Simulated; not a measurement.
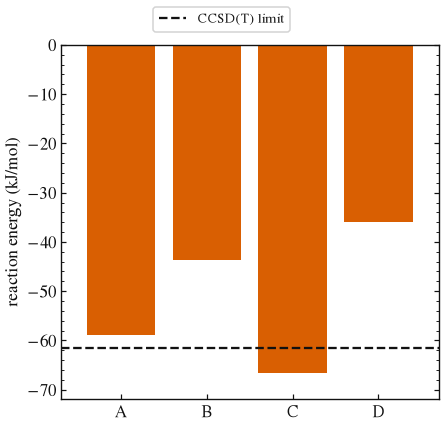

Electronic reaction energy of C₃H₉InO (CC(C)[O][InH2]) + SiH₂O (O[SiH]) [singlet] → C₃H₈OSi (CC(C)[Si]O) [singlet] + InH₃O ([OH][InH2]) (SMILES in brackets) at several levels (functionals in def2-TZVPP unless a basis is named), isolated molecules at PBE0-D4 triple-zeta geometries, minima by their frequencies, no zero-point or thermal terms. The line is frozen-core CCSD(T) at the basis limit (MP2 extrapolated from triple and quadruple zeta, plus CCSD(T) less MP2 in a smaller set). The distance of MP2/def2-SVP, MP2/def2-TZVPP and SCS-MP2/def2-SVP to the limit includes basis error. Core potentials past Kr.

**The letters stand for B3LYP-D4, MP2/def2-SVP, MP2/def2-TZVPP and SCS-MP2/def2-SVP. Which is which?**

A: B3LYP-D4 (−58.9 kJ/mol); B: MP2/def2-SVP (−43.7 kJ/mol); C: MP2/def2-TZVPP (−66.6 kJ/mol); D: SCS-MP2/def2-SVP (−36.0 kJ/mol).

Note: outer-core shells are correlated without core-valence functions, which makes the correlated values less sure; spin-orbit coupling is left out, and with In it can shift these values; one conformer of each flexible molecule.
